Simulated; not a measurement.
A series of calculations on BH$_{3}$OClF

## 1. Relaxation

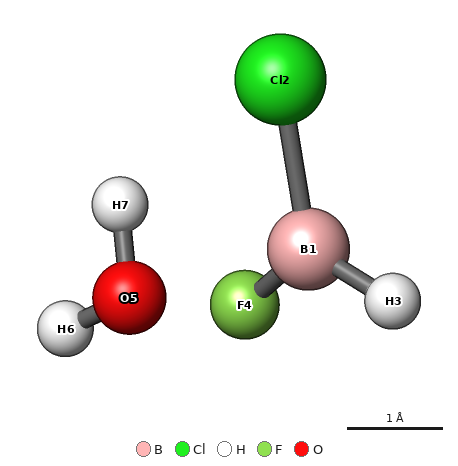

This is the input geometry for a relaxation of BH₃OClF. Style: ball-and-stick. Shown at a tilt.

The run was meant to prepare an end point of a later path (reaction) calculation, from a guessed geometry; whether the relaxed structure still is that end point isn't judged here.

All numbers below come from an electronic-structure code, RKS PBE0-D4/def2-SVP.

Input
```yaml
crystal:
  periodic: [false, false, false]
  atoms:
    - { symbol: B, position_ang: [0.045407, 0.333517, 0.069413] }
    - { symbol: Cl, position_ang: [-0.06451, 0.618024, 1.868897] }
    - { symbol: H, position_ang: [1.0956, 0.446674, -0.493549] }
    - { symbol: F, position_ang: [-1.085816, 0.190218, -0.579078] }
    - { symbol: O, position_ang: [0.19449, -2.221695, 0.515789] }
    - { symbol: H, position_ang: [-0.684065, -2.48015, 0.206527] }
    - { symbol: H, position_ang: [0.035793, -1.916188, 1.437701] }
basis:
  gaussian: { orbitals: def2-SVP }
hamiltonian:
  xc: pbe0
  dispersion: d4
relax:
  f_tol: 0.03
  max_steps: 50
```

Run as
```bash
dft run input.yaml --threads 1 --pin off --max-ram 2048MiB --backend cpu --events-out ev --progress --plain --runs-dir out
```

What does the optimiser find from here?

Answer. The energy falls by 38.2 kJ/mol in 7 geometry steps. The largest force component goes from 1 to 0.02 eV/Å. O5 moves most after the best rigid fit: 0.48 Å. By element the largest moves are O 0.48 Å, B 0.43 Å, H 0.38 Å, F 0.23 Å, Cl 0.06 Å. Near-neighbour distances that change, for instance: B1–O5 2.598 → 1.691 Å, B1–F4 1.312 → 1.359 Å, B1–Cl2 1.825 → 1.841 Å, O5–H7 0.984 → 0.974 Å. New bonds form, among them: B1–O5 (2.60 → 1.69 Å). Bond angles that change, for instance: Cl2–B1–H3 120.1° → 115.2°, H3–B1–F4 122.3° → 117.6°, H6–O5–H7 103.7° → 106.8°.

The structure at the end:

```xyz
7

B     0.0492   -0.0836    0.1587
Cl   -0.0706    0.5574    1.8800
H     1.0598    0.2100   -0.4299
F    -1.1202   -0.0316   -0.5327
O     0.1702   -1.7446    0.4532
H    -0.6406   -2.1235    0.0754
H     0.0891   -1.8137    1.4212
```

After the run, drawn alike:

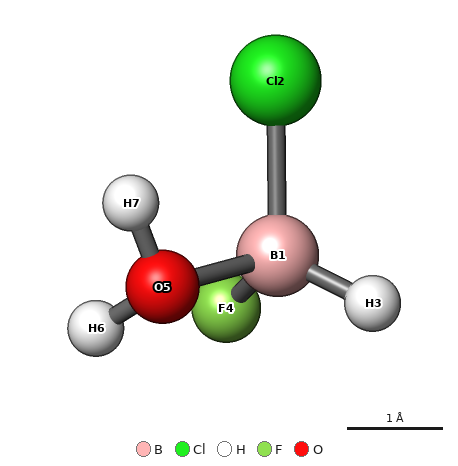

Limits of the set-up: the start holds two separate molecules, 2.6 Å apart at their closest, whose relative position is a soft coordinate.

## 2. Relaxation

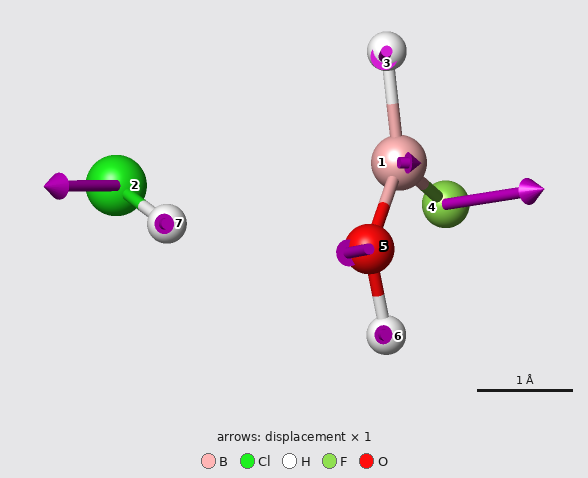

A relaxation of BH$_{3}$OClF. The starting structure is drawn; purple arrows show the displacements, at their true length. The two geometries are superimposed by the best rigid fit.

Style: ball-and-stick. Shown at a tilt.

The run was meant to prepare an end point of a later path (reaction) calculation, from a guessed geometry; whether the relaxed structure still is that end point isn't judged here.

Level of theory: RKS PBE0-D4/def2-SVP.

Input
```yaml
crystal:
  periodic: [false, false, false]
  atoms:
    - { symbol: B, position_ang: [0.048536, -0.426467, -0.400978] }
    - { symbol: Cl, position_ang: [-0.138721, 0.078683, 2.615642] }
    - { symbol: H, position_ang: [1.043386, 0.241272, -0.466083] }
    - { symbol: F, position_ang: [-1.131939, 0.063507, -0.746447] }
    - { symbol: O, position_ang: [0.142856, -1.747517, -0.016077] }
    - { symbol: H, position_ang: [-0.721183, -2.180447, -0.037244] }
    - { symbol: H, position_ang: [0.293966, -1.058631, 2.076887] }
basis:
  gaussian: { orbitals: def2-SVP }
hamiltonian:
  xc: pbe0
  dispersion: d4
relax:
  f_tol: 0.03
  max_steps: 50
```

Launched with:
```bash
dft run input.yaml --threads 1 --pin off --max-ram 2048MiB --backend cpu --events-out ev --progress --plain --runs-dir out
```

> What did the optimiser do to the structure, and how much energy did it gain?

The largest move after the best rigid fit is that of F4, 1.47 Å. By element the largest moves are F 1.47 Å, Cl 1.12 Å, O 0.78 Å, H 0.64 Å, B 0.26 Å. Among the contacts that change: Cl2–H7 1.331 → 1.298 Å, B1–O5 1.379 → 1.352 Å. Bond angles that change, for instance: B1–O5–H6 111.2° → 113.9°. Over 28 accepted moves (35 points after the start) the energy falls by 10.2 kJ/mol. Largest force component: 0.98 eV/Å at the start, 0.016 eV/Å at the end. The line search rejected the trial steps at points 3, 9, 12, 15, 20, 23, 28 of the run, counted from 0. The forces were under the threshold at step 24 (counted from 0), but the run went on from there.

Limits of the set-up: the start holds two separate molecules, 2.2 Å apart at their closest, whose relative position is a soft coordinate.

## 3. Path

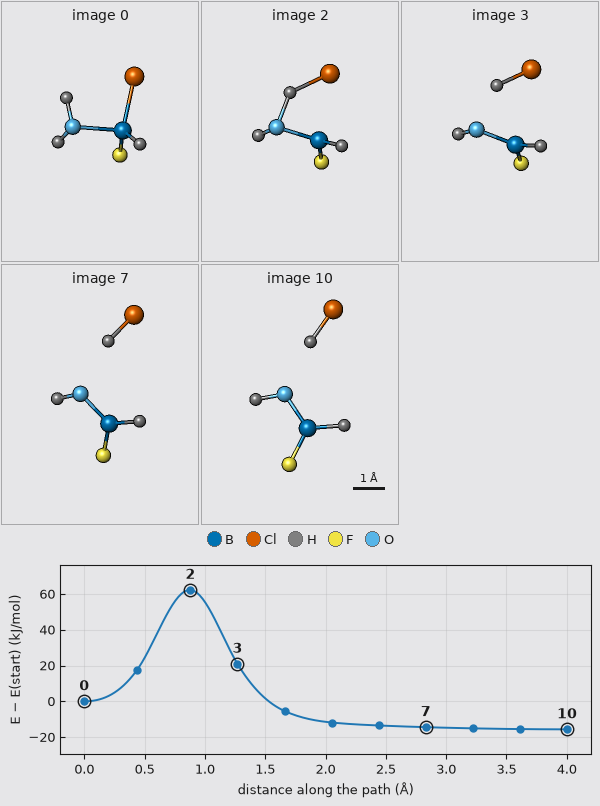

A search for the minimum-energy path of BH3OClF by the nudged elastic band. Images are numbered from 0 (start) to 10 (end). The picture is a ball-and-stick view, seen face on.

Theory: RKS PBE0-D4/def2-SVP. Settings: 9 movable images; climbing image; force threshold 0.05 eV/Å; iteration limit 60; starting path through a guess of the saddle point.

**What happens along the path, and what is the barrier?**

Forward barrier 62.3 kJ/mol, backward barrier 78.0 kJ/mol, with image 2 at the top; the reaction energy is −15.7 kJ/mol. Breaking: B–Cl (1.84 → 3.99 Å), H–O (0.97 → 1.91 Å). Forming: Cl–H (2.42 → 1.30 Å). The band converged in 15 iterations. The largest component of the band force went from 9 to 0.048 eV/Å. The climbing image converged on the top of the path. Its vibrational analysis gives one imaginary mode (977i cm⁻¹), as a transition state must have.

Cost: 4.8 min on 1 thread of AMD EPYC 7R43 64-Core Processor (Zen 3), on a shared host, peak memory 0.18 GiB.
